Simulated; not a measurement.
**C2H4F2S: vertical energies of changing the electron count from a Python script**

What does it cost to change the electron count of C2H4F2S? Wanted for C2H4F2S: vertical energies of changing the electron count. SMILES: FCSCF.

Computed with an electronic-structure code, driven from Python. Level of theory: PBE0/def2-SVPD.

## (1) Starting point

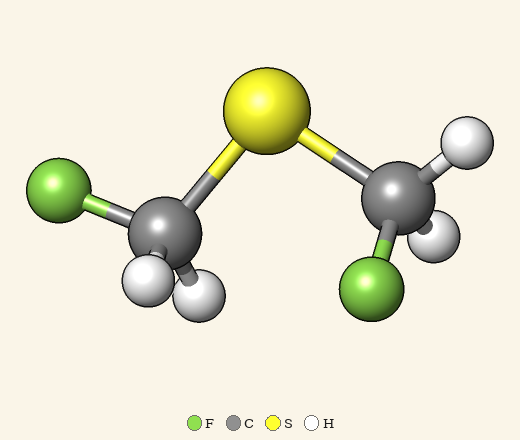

The starting structure, viewed from a chosen angle; fluorine green, carbon grey, sulfur yellow, hydrogen white.

No structure file is read: the coordinates are typed or built in the script.

## (2) The script

Input file ip.py:

```python
"""Removing and adding an electron on C2H4F2S at fixed geometry."""

import dft
from rdkit import Chem
from rdkit.Chem import AllChem

params = {
    "basis": "def2-SVPD",
    "functional": "PBE0",
}


def energy(molecule, charge=0, unpaired=0):
    calc = (
        molecule.calculation()
        .basis(gaussian=params["basis"])
        .functional(params["functional"])
    )
    if charge:
        calc = calc.charge(charge)
    if unpaired:
        calc = calc.spin("collinear", total=unpaired)
    return calc.run(threads=1).report["free_energy_ev"]


def main() -> None:
    # start geometry from RDKit
    rd = Chem.AddHs(Chem.MolFromSmiles("FCSCF"))
    AllChem.EmbedMolecule(rd, randomSeed=1)
    AllChem.UFFOptimizeMolecule(rd)
    c2h4f2s = dft.Crystal.molecule()
    for atom, xyz in zip(rd.GetAtoms(), rd.GetConformer().GetPositions()):
        c2h4f2s = c2h4f2s.atom(atom.GetSymbol(), xyz.round(5).tolist())

    # total-energy differences at one geometry
    parent = energy(c2h4f2s, 0, 0)
    cation = energy(c2h4f2s, 1, 1)
    print(f"E(N)   = {parent:.5f} eV")
    print(f"E(N-1) = {cation:.5f} eV  (1 unpaired)")
    print(f"vertical ionisation energy {cation - parent:.3f} eV")
    anion = energy(c2h4f2s, -1, 1)
    print(f"E(N+1) = {anion:.5f} eV  (1 unpaired)")
    print(f"vertical electron affinity {parent - anion:.3f} eV" + ("" if anion < parent else " (unbound in this basis)"))
    print(f"fundamental gap IP - EA = {cation + anion - 2 * parent:.3f} eV")


if __name__ == "__main__":
    main()
```

## (3) The calls as engine input

The engine receives this input (first run):

```yaml
crystal:
  periodic: [false, false, false]
  atoms:
    - { symbol: F, position_ang: [2.36215, -0.79929, -0.90887] }
    - { symbol: C, position_ang: [1.25127, -0.40522, -0.18851] }
    - { symbol: S, position_ang: [-0.0905, 0.02098, -1.34432] }
    - { symbol: C, position_ang: [-1.28625, 0.47032, -0.04496] }
    - { symbol: F, position_ang: [-1.64405, -0.6529, 0.6771] }
    - { symbol: H, position_ang: [0.93562, -1.23942, 0.47178] }
    - { symbol: H, position_ang: [1.51671, 0.47832, 0.42856] }
    - { symbol: H, position_ang: [-0.85206, 1.2321, 0.63562] }
    - { symbol: H, position_ang: [-2.19288, 0.8951, -0.52251] }
basis:
  gaussian:
    orbitals: def2-SVPD
hamiltonian:
  xc: pbe0
```

## (4) Running it

Command:

```bash
python ip.py
```

Standard output:

```text
E(N)   = -18387.72270 eV
E(N-1) = -18378.05803 eV  (1 unpaired)
vertical ionisation energy 9.665 eV
E(N+1) = -18386.47914 eV  (1 unpaired)
vertical electron affinity -1.244 eV (unbound in this basis)
fundamental gap IP - EA = 10.908 eV
```

Wall time 39 s (1 thread of Arm Neoverse V2, shared host); peak memory 0.58 GiB.

## (5) Inputs of later runs

The engine's inputs for the other runs:

Run 2, against run 1:

```diff
@@ -17,0 +18,4 @@
+magnetization:
+  spin_polarized: true
+  initial_magnetization: 1.0
+total_charge: 1.0
```

Run 3, against run 1:

```diff
@@ -17,0 +18,4 @@
+magnetization:
+  spin_polarized: true
+  initial_magnetization: 1.0
+total_charge: -1.0
```

## (6) The engine's runs

The 3 runs, in the order started:

| run | system | unpaired or total moment | energy (eV) | <S²> | SCF cycles | CPU time (s) |
| --- | --- | --- | --- | --- | --- | --- |
| 1 | C2H4F2S | not set | -18387.7227 | 0.00 | 17 | 4.4 |
| 2 | C2H4F2S, charge +1 | 1 | -18378.0580 | 0.76 | 21 | 13 |
| 3 | C2H4F2S, charge -1 | 1 | -18386.4791 | 0.75 | 46 | 21 |

Totals carry meaning only in balanced differences at one level of theory.

## (7) Summary of results

| quantity | value |
| --- | --- |
| vertical ionisation energy | 9.665 eV |
| vertical electron affinity | -1.244 eV |
| runs compared | 3 |

What this shows: The ionisation energy is a difference of two total energies at the neutral geometry. The added electron isn't bound in this basis, so the negative affinity reflects the basis as much as the molecule. At this unrelaxed geometry removing an electron costs 9.66 eV and an added one is unbound in this basis (by 1.24 eV). Reading the output:
- The geometry is a force-field or estimated start, not a minimum of this method, and the basis set is short of its limit. All parts are taken at fixed geometry, without zero-point energy. At an unrelaxed start these energies can be a whole eV from those at the minimum, and a small affinity can change sign.
- A negative electron affinity means that the anion is unbound here; its size hangs on the basis and tends to about zero as the basis grows, and so does its part in any gap built on it.
